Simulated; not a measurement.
Run report: P₄, geometry relaxation

P₄, SMILES p12p3p1p23, computed with B3LYP/def2-SVP, RKS.

The geometry comes from this level: PBE0-D4/def2-TZVP. Figures and captions count atoms from 1; the log counts them from 0 in places.

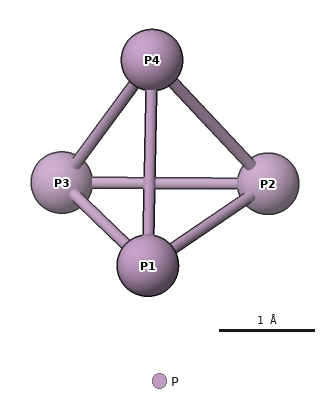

The starting structure (ball-and-stick view, seen at a tilt; atoms are numbered from 1 in the order of the input).

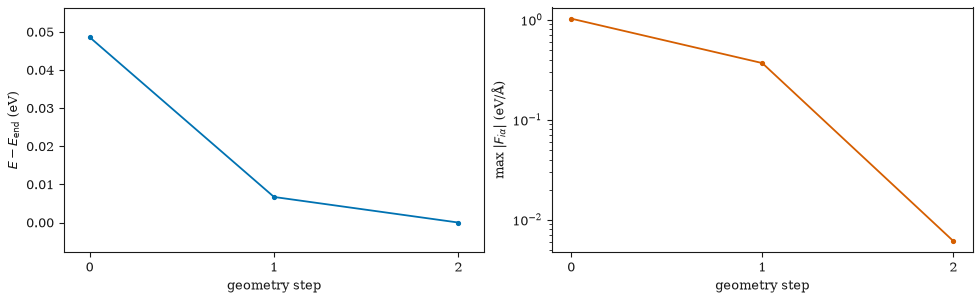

Progress of the relaxation, step by step (the first geometry is step 0 here and step 1 in the log).

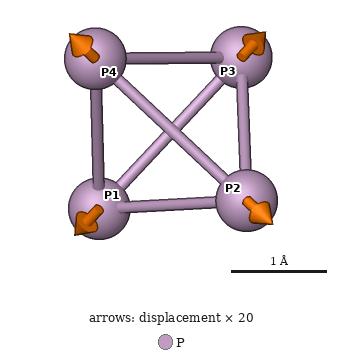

The starting structure with the displacements as orange arrows, magnified 20 times (ball-and-stick view, seen at a tilt). The two geometries are laid on each other by the best rigid fit. The largest moves after the best rigid fit, 0.024 Å, are those of P1, P2, P3 and P4. Among the contacts that change: P1–P2 2.184 → 2.222 Å. The energy falls by 0.049 eV in 2 geometry steps. Largest force component: 1 eV/Å at the start, 0.0061 eV/Å at the end. (Atoms are counted from 1 in the order of the input.)

The input and output of the run follow.

Input:
```yaml
crystal:
  periodic: [false, false, false]
  atoms:
    - {symbol: P, position_ang: [-0.724800, -0.100000, 1.119400]}
    - {symbol: P, position_ang: [1.294900, 0.109800, 0.315700]}
    - {symbol: P, position_ang: [-0.185000, -1.091700, -0.749800]}
    - {symbol: P, position_ang: [-0.385100, 1.081900, -0.685200]}
basis:
  gaussian: {orbitals: def2-SVP}
total_charge: 0
hamiltonian: {xc: {name: B3LYP}}
relax: {}
```

Launch command:
```bash
dft run run.yaml --threads 1 --pin off --max-ram 3480MiB --events-out events.jsonl --progress --plain --runs-dir runs
```

The program's output:
```
The last accepted step is kept in runs//last_step.txt (removed where the run ends without a failure and the disk answers)
Functional definition: B3LYP
  name "B3LYP"
  parameter a0 = 0.2
  parameter ax = 0.72
  parameter ac = 0.81
  exchange = (1 - a0 - ax)*slater_x + ax*b88_x + a0*exact_x
  correlation = (1 - ac)*vwn_rpa_c + ac*lyp_c
716 factors; integrals over basis functions are off by at most 1.1e-4 eV
mean field evaluation 1: about -37145.5924 eV, gradient 8.8e0 eV
mean field evaluation 2: about -37145.5950 eV, gradient 9.4e0 eV
mean field evaluation 4: about -37145.8632 eV, gradient 8.5e-2 eV
mean field evaluation 8: about -37145.8657 eV, gradient 1.9e-4 eV
mean field -37145.86574090 eV, -1365.0853876059 hartree, gradient 9.5e-6 eV, S^2 0.000000; 0 other end points of the search recorded, 0 dependent functions left out
the calculation of the forces begins
reference -37145.86593455 eV, -1365.0853947223 hartree; 30, 30 occupied and 42, 42 virtual orbitals, 716 factors
relax step   1: F+E_penalty+E_count = -37145.86574090 eV  Δ(F+E_penalty+E_count) = +0.000e0 eV  max|allowed force component| = 1.028e0 eV/Å  Δτ_max = 0.0000 Å  (21 SCF iters, accepted)
these checks for a lower state are left out or cut short: starts, cluster_reference, orbital_swaps, neighbouring_geometries, increment
716 factors; integrals over basis functions are off by at most 1.1e-4 eV
mean field evaluation 16: about -37145.9077 eV, gradient 9.0e-6 eV
mean field -37145.90765247 eV, -1365.0869278279 hartree, gradient 9.7e-6 eV, S^2 0.000000; 0 other end points of the search recorded, 0 dependent functions left out
the calculation of the forces begins
reference -37145.90784683 eV, -1365.0869349705 hartree; 30, 30 occupied and 42, 42 virtual orbitals, 716 factors
relax step   2: F+E_penalty+E_count = -37145.90765247 eV  Δ(F+E_penalty+E_count) = -4.191e-2 eV  max|allowed force component| = 3.691e-1 eV/Å  Δτ_max = 0.0146 Å  (21 SCF iters, accepted)
these checks for a lower state are left out or cut short: starts, cluster_reference, orbital_swaps, neighbouring_geometries, increment
716 factors; integrals over basis functions are off by at most 1.0e-4 eV
mean field -37145.91436476 eV, -1365.0871744998 hartree, gradient 4.4e-6 eV, S^2 0.000000; 0 other end points of the search recorded, 0 dependent functions left out
the calculation of the forces begins
reference -37145.91455959 eV, -1365.0871816596 hartree; 30, 30 occupied and 42, 42 virtual orbitals, 716 factors
relax step   3: F+E_penalty+E_count = -37145.91436476 eV  Δ(F+E_penalty+E_count) = -6.712e-3 eV  max|allowed force component| = 6.111e-3 eV/Å  Δτ_max = 0.0091 Å  (22 SCF iters, accepted)
716 factors; integrals over basis functions are off by at most 1.0e-4 eV
mean field evaluation 32: about -37145.9144 eV, gradient 2.0e-4 eV
mean field -37145.91436476 eV, -1365.0871744998 hartree, gradient 4.4e-6 eV, S^2 0.000000; 1 other end points of the search recorded, 0 dependent functions left out
the calculation of the forces begins
reference -37145.91455959 eV, -1365.0871816596 hartree; 30, 30 occupied and 42, 42 virtual orbitals, 716 factors
Total energy: -37145.91455959 eV, -1365.0871816596 hartree
Atom 0 at    -0.737615    -0.101766     1.139233 Å, force     0.003440     0.000470    -0.005377 eV/Å
Atom 1 at     1.317773     0.111753     0.321280 Å, force    -0.006111    -0.000539    -0.001496 eV/Å
Atom 2 at    -0.188265    -1.111056    -0.763089 Å, force     0.000868     0.005264     0.003607 eV/Å
Atom 3 at    -0.391893     1.101068    -0.697324 Å, force     0.001803    -0.005195     0.003265 eV/Å
Dipole moment:     0.000001     0.000000     0.000000 e Å
```

Trajectory as extended XYZ (Å, eV, eV/Å), 3 frames, from step=1 to step=3:
```
4
Properties=species:S:1:pos:R:3:forces:R:3 step=1 energy=-37145.86574
P    -0.7248   -0.1000    1.1194   -0.5755  -0.0793   0.8899
P     1.2949    0.1098    0.3157    1.0275   0.0874   0.2506
P    -0.1850   -1.0917   -0.7498   -0.1467  -0.8682  -0.5962
P    -0.3851    1.0819   -0.6852   -0.3054   0.8600  -0.5443
4
Properties=species:S:1:pos:R:3:forces:R:3 step=2 energy=-37145.90765
P    -0.7327   -0.1011    1.1317   -0.2067  -0.0285   0.3195
P     1.3090    0.1110    0.3191    0.3691   0.0314   0.0900
P    -0.1870   -1.1037   -0.7580   -0.0527  -0.3117  -0.2141
P    -0.3893    1.0937   -0.6927   -0.1097   0.3088  -0.1955
4
Properties=species:S:1:pos:R:3:forces:R:3 step=3 energy=-37145.91436
P    -0.7376   -0.1018    1.1392    0.0034   0.0005  -0.0054
P     1.3178    0.1118    0.3213   -0.0061  -0.0005  -0.0015
P    -0.1883   -1.1111   -0.7631    0.0009   0.0053   0.0036
P    -0.3919    1.1011   -0.6973    0.0018  -0.0052   0.0033
```

Summary:

- outcome: converged
- total energy: −1365.087182 hartree
- basis functions: 72
- largest force: 0.006 eV/Å
- SCF solution under orbital rotations: stable
- dipole moment: 0.00 D
- hardware: 1 thread of Intel Xeon @ 2.50GHz (Skylake/Cascade Lake), 12 GiB of memory available, shared host
- wall time: 8.7 s
- peak memory: 0.17 GiB
